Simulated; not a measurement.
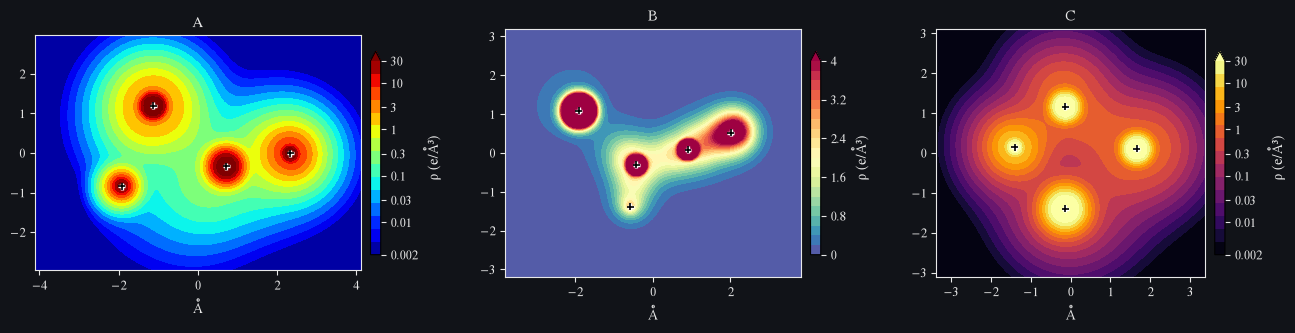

The total electron density of 3 systems, each on a plane through atoms (crosses mark nuclei in the plane).

Computed with isolated molecule in a Gaussian basis; Kohn-Sham density functional theory, functional PBE0.

System 1: C2HAlN (SMILES N#C[CH][Al]) (doublet), the molecular plane. Geometry: B3LYP/6-31G*.

```yaml
atoms:
  - { symbol: C, position_ang: [-3.4083, -1.0359, -0.3436] }
  - { symbol: C, position_ang: [-2.1760, -0.6830, -0.8666] }
  - { symbol: Al, position_ang: [-0.5185, -1.7718, -0.4113] }
  - { symbol: N, position_ang: [-4.4101, -1.4182, 0.1530] }
  - { symbol: H, position_ang: [-2.1827, 0.1963, -1.5168] }
```

System 2: OP2Zn, the molecular plane. Geometry: PBE-D3(BJ)/def2-SVP.

```yaml
atoms:
  - { symbol: O, position_ang: [-1.0521, 0.2587, -2.5831] }
  - { symbol: P, position_ang: [-1.4968, 1.5684, -1.7305] }
  - { symbol: P, position_ang: [-2.4276, 1.0061, 0.0487] }
  - { symbol: Zn, position_ang: [-1.8042, -0.9097, -1.1468] }
```

System 3: AlClLiO (doublet), the molecular plane. Geometry: BLYP-D3(BJ)/def2-SVP.

```yaml
atoms:
  - { symbol: Al, position_ang: [-0.3764, -0.8411, 0.2586] }
  - { symbol: Cl, position_ang: [-1.1697, 1.2859, -0.4907] }
  - { symbol: Li, position_ang: [0.8680, 1.5414, 0.2274] }
  - { symbol: O, position_ang: [-1.1517, -2.2990, 0.2724] }
```

Question: Match each panel to its system.

Answer: Panel A is system 3, AlClLiO: the plane holds Al, Cl, Li and O. Al–O (1.65 Å): the density is about 0.97 e/Å³ at the midpoint. Panel B is system 1, C2HAlN: the plane holds C, Al, N and H. C–N (1.18 Å): the density is about 3.5 e/Å³ at the midpoint. Panel C is system 2, OP2Zn: the plane holds O, P and Zn. P–O (1.62 Å): ρ at the midpoint is about 1.4 e/Å³.

Cost: 3 timed runs behind this (inputs of 4 to 5 atoms) took 22 to 24 s of wall time each, on one thread of Intel Xeon at 2.5 GHz (Skylake/Cascade Lake). Launch command: `dft run input.yaml --threads 1 --pin off --max-ram 2610MiB --events-out events.jsonl --progress --plain --runs-dir runs`. The hosts were shared, so the times are rough. The program was a development build.
